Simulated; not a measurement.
## Electronic structure of C2H4FGaO in real space

Input

```
crystal:
  periodic: [false, false, false]
  atoms:
    - {symbol: O, position_ang: [-0.846272, 1.175786, 0.496742]}
    - {symbol: C, position_ang: [0.309052, 0.544627, 0.215099]}
    - {symbol: Ga, position_ang: [-0.625854, -2.112428, -0.133696]}
    - {symbol: C, position_ang: [0.663894, 0.229845, -1.035755]}
    - {symbol: F, position_ang: [-0.105783, 0.525484, -2.083040]}
    - {symbol: H, position_ang: [-1.142462, 0.883903, 1.366476]}
    - {symbol: H, position_ang: [1.003906, 0.329408, 1.018866]}
    - {symbol: H, position_ang: [-0.804675, -1.455604, 1.430119]}
    - {symbol: H, position_ang: [1.636894, -0.167321, -1.291813]}
basis:
  gaussian: {orbitals: def2-TZVPP}
hamiltonian: {xc: pbe0, dispersion: d4}
output: {orbitals: {seedname: orbitals}}
```

Command:

```sh
dft run in.yaml --threads 4 --pin off --events-out ev --progress --plain --max-ram 10444MiB
```

Geometry: PBE0-D4/def2-TZVP; at this geometry the atoms fall into two loosely joined parts.

The calculation used an electronic-structure code, RKS PBE0-D4/def2-TZVPP.

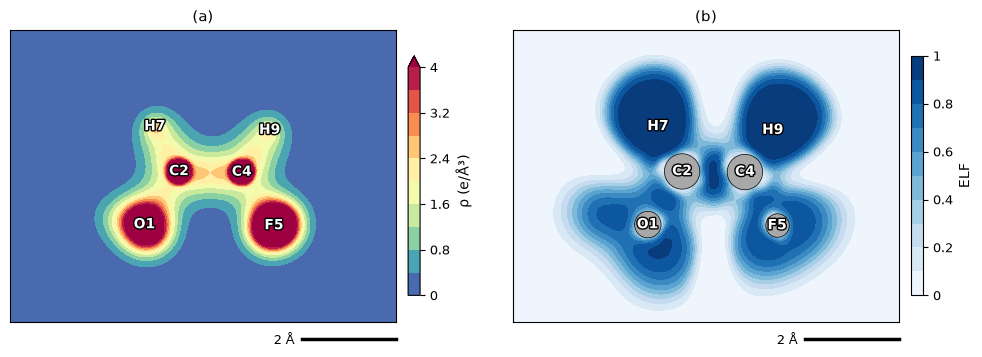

Figure 1. (a) total electron density; (b) electron localisation function on the plane of atoms C2, C4 and F5. Grey discs cover the atomic cores in the ELF map.

What do the fields say about this system?

The plane passes through O, C, F and H nuclei. C–F (1.33 Å): the density is about 2.3 e/Å³ at the midpoint; the ELF peaks at about 0.85 between the atoms, as expected for a shared but strongly polarised pair. C–C (1.34 Å): the density is about 2.4 e/Å³ at the midpoint; the ELF peaks at about 0.95 between the atoms: a multiple bond. C–O (1.35 Å): ρ at the midpoint is about 2.4 e/Å³, with its minimum of 2 e/Å³ about 0.5 Å from C; the ELF peaks at about 0.90 between the atoms (a shared but strongly polarised pair). C–H (1.08 Å): ρ is about 2.2 e/Å³ halfway; the ELF climbs to about 1 towards the hydrogen, as it does in any bond to H (an ordinary covalent bond to hydrogen). The ELF also peaks beside O1 and F5, away from the bonds: lone-pair regions.

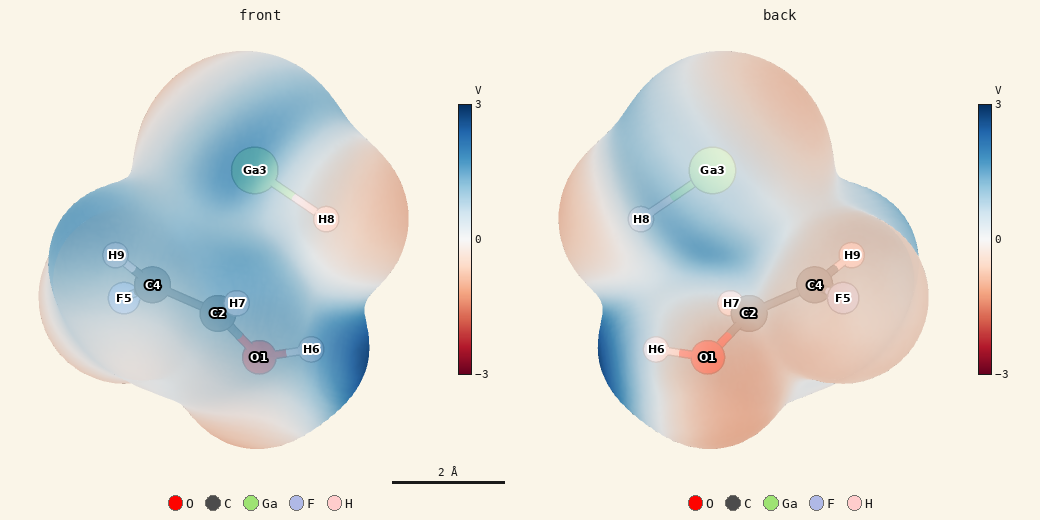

Figure 2. The electrostatic potential painted on the density surface at 0.002 e/bohr³, seen from the front and from behind; the colour scale runs from red (negative) to blue (positive).

Describe the electrostatic potential map.

The most negative region (about −1.1 V) lies over O1, the most positive (about +2.6 V) over H6. O1 is a likely acceptor of a hydrogen bond.

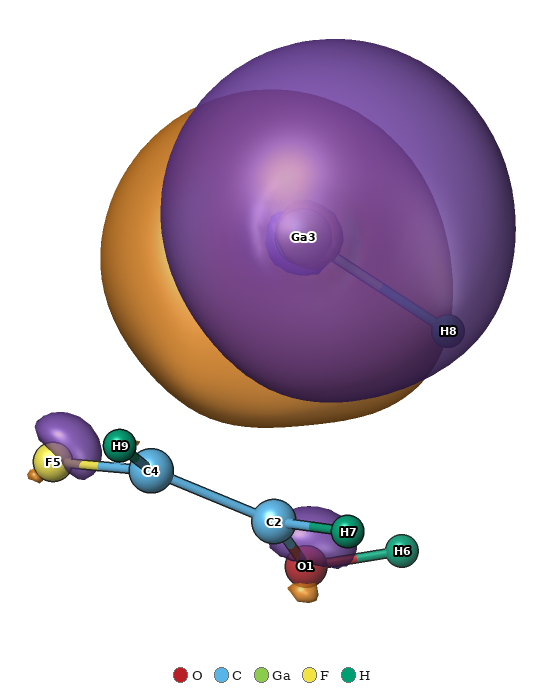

Figure 3. One frontier orbital at ±0.08 Å⁻³ᐟ² (orange and purple are the two phases), seen at a tilt.

Which orbital is it: HOMO or LUMO?

The LUMO, at −1.50 eV. By Hirshfeld shares it lies mainly on Ga3 (about 85 %).

Time and hardware: the PBE0-D4/def2-TZVPP single point behind this (9 atoms in its input) took 1.5 s of wall time on 4 threads of Intel Xeon 6975P-C. The host was shared, so the time is rough. The program was a development build.
